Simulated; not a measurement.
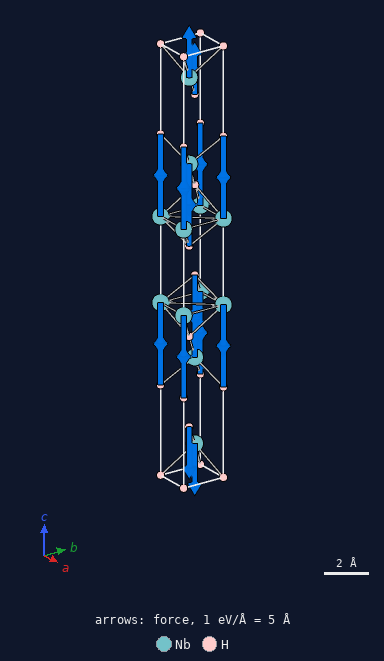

Starting geometry of solid Nb₂H₃ (built on the tetradymite_166 type) (coarse preliminary run) with the computed forces as blue arrows. Style: ball-and-stick. Shown: the conventional cell (3 times the calculation's cell), slightly off an axis. Lengths and directions refer to the drawn axes.

Case: tetradymite type (R-3m, No. 166).

These are results of DFT PBE, scalar-relativistic, plane waves, PAW, not measurements. Set-up: plane-wave cutoff 420 eV; k-point mesh 6 × 6 × 6; occupations gaussian; smearing width 0.1 eV; no spin polarisation; cell and atoms relaxed; force threshold 0.04 eV/Å; at most 70 steps.

> Is this structure relaxed? If not, where do the atoms go?

It isn't relaxed: the largest force vector, on H atoms, is 0.50 eV/Å. The atoms end up moving mostly along the starting forces (cosine between the two patterns 0.93). After 4 accepted moves (6 points after the start) the energy has fallen by 0.139 eV per cell of the calculation. The largest force component goes from 0.5 to 0.001 eV/Å. Pressure: −3.61 GPa at the start and 0.20 GPa at the end. The line search rejected the trial step at point 1 of the run, counted from 0. At 1 point the geometry stayed and the basis and grid were re-selected for the new cell (energy shift of 2.3 meV per cell of the calculation at most each time). The largest moves relative to the cell, 0.26 Å, are those of H atoms. Largest moves by element: H 0.26 Å, Nb 0.11 Å. The drawn cell changes as follows: a = b 2.933 → 2.961 Å (+1.0 %), c 20.394 → 20.941 Å (+2.7 %); the volume changes by +4.7 %. Some distances before and after: Nb–Nb 3.203 → 3.087 Å, H–Nb 2.056 → 2.005 Å, H–Nb 2.172 → 2.139 Å, Nb–Nb 2.933 → 2.961 Å. Bond angles that change, for instance: Nb–H–Nb 91.0° → 95.2°, Nb–H–Nb 95.0° → 92.4°, Nb–H–Nb 85.0° → 87.6°. The space group stays R-3m (No. 166).

Time and hardware: the PBE cell relaxation behind this (5 atoms in its input) took 12 s on one thread of Arm Neoverse V2, with a peak memory of 0.33 GiB. Launch command: `dft run input.yaml --threads 1 --pin off --max-ram 2560MiB --backend cpu --events-out ev --progress --plain --runs-dir out`. The host was shared, and the program was a development build.
